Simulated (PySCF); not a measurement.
**C4H11FSi (TMS-CH2F): density, localisation and related maps**

```tsv
atom	x (Å)	y (Å)	z (Å)
C	1.2250	1.2726	0.6371
Si	0.0396	-0.0402	0.0081
C	-0.9241	-0.7826	1.4386
C	0.9456	-1.3716	-0.9651
C	-1.2053	0.8217	-1.1495
F	-1.8530	1.8284	-0.4456
H	1.9098	0.8680	1.3989
H	0.6597	2.1014	1.0912
H	1.8348	1.6885	-0.1804
H	-1.5947	-1.5870	1.0976
H	-1.5424	-0.0083	1.9187
H	-0.2509	-1.2037	2.2018
H	0.2490	-2.1311	-1.3542
H	1.4948	-0.9441	-1.8189
H	1.6773	-1.8890	-0.3243
H	-1.9651	0.1176	-1.5357
H	-0.7071	1.2716	-2.0282
```

Geometry: PBE0-D3(BJ)/def2-SVP.

Computed with PBE0/pcSseg-1, SCF density, in a chloroform solvent model, non-relativistic (PySCF 2.14.0).

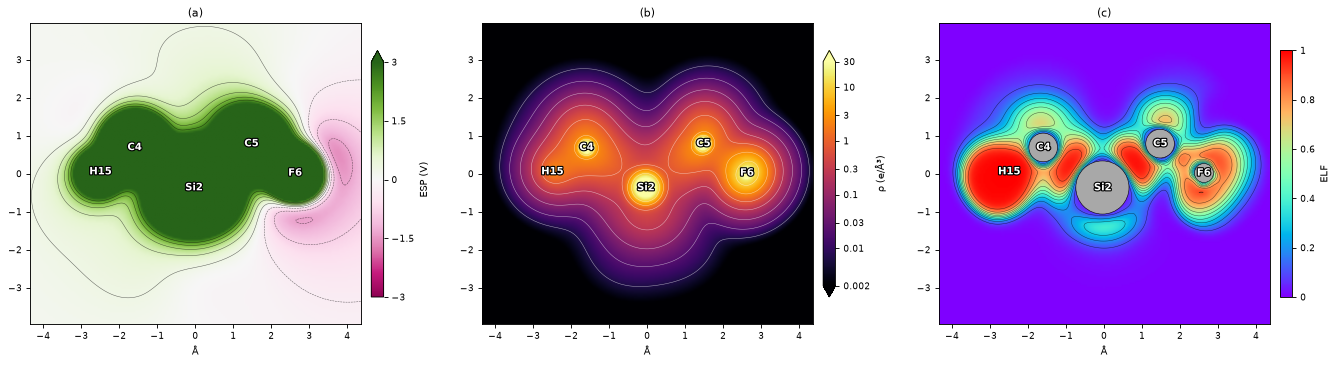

Figure 1. (a) molecular electrostatic potential; (b) total electron density; (c) ELF on the plane of atoms Si2, C5 and F6. Grey discs cover the atomic cores in the ELF map.

> Describe what can be read from this map.

- The plane passes through Si, C, F and H nuclei.
- C–F (1.39 Å): the density is about 2 e/Å³ at the midpoint, with its minimum of 1.6 e/Å³ about 0.5 Å from C; the ELF peaks at about 0.85 between the atoms (a polar covalent bond).
- C–Si (1.88 Å): ρ at the midpoint is about 0.94 e/Å³; the ELF peaks at about 0.95 between the atoms: a shared electron pair.
- C–H (1.10 Å): the density is about 1.9 e/Å³ at the midpoint; the ELF climbs to about 1 towards the hydrogen, as it does in any bond to H (an ordinary covalent bond to hydrogen).
- The ELF also peaks beside F6, away from the bonds: lone-pair regions.
- In this plane, outside the dense part of the molecule, the potential is most negative (−1.6 V) near F6.

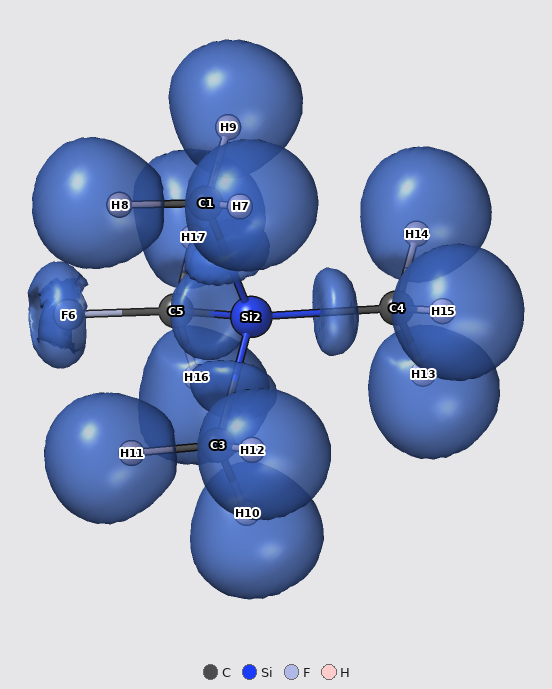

Figure 2. Isosurface of the electron localisation function at 0.85 (blue), seen across its widest extent. Only the valence region is drawn (cores and ρ < 0.01 e/Å³ removed).

> What do the ELF domains correspond to?

The ELF exceeds this value in four regions between bonded C–Si atoms (shared pairs), eleven regions around hydrogen nuclei and one region wrapped around F (its lone pairs, merged into a ring or cap).

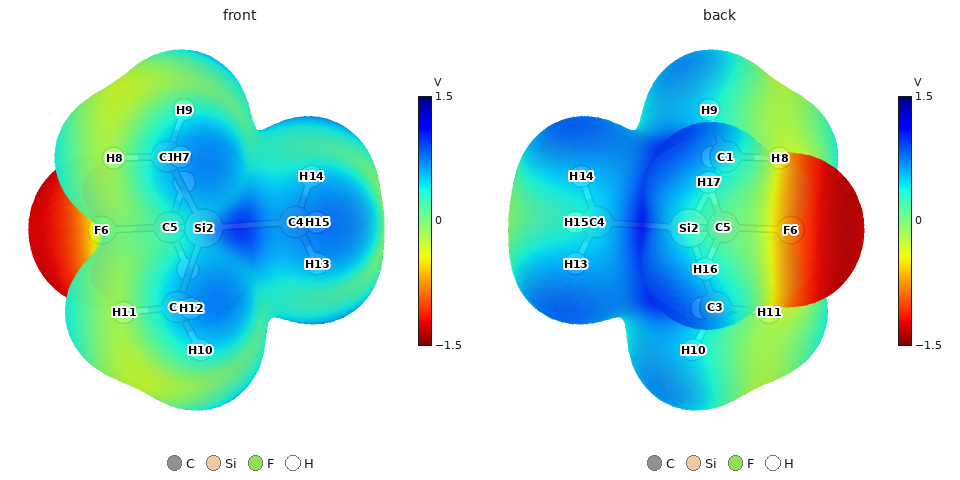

Figure 3. The electrostatic potential painted on the density surface at 0.002 e/bohr³, seen from the front and from behind; the colour scale runs from red (negative) to blue (positive).

> Describe the electrostatic potential map.

The most negative region (about −1.3 V, or −30 kcal/mol for a unit charge) lies over F6, the most positive (about +1.0 V, or +23 kcal/mol for a unit charge) over Si2 and C5.

> What dipole moment does the calculation give?

Its dipole moment is 2.26 D.

Timing: the PBE0/pcSseg-1 NMR shielding run behind this (17 atoms in its input) needed 20 s of wall time on one thread of Arm Neoverse V2, with a peak memory of 0.99 GiB. The host was shared with other jobs.
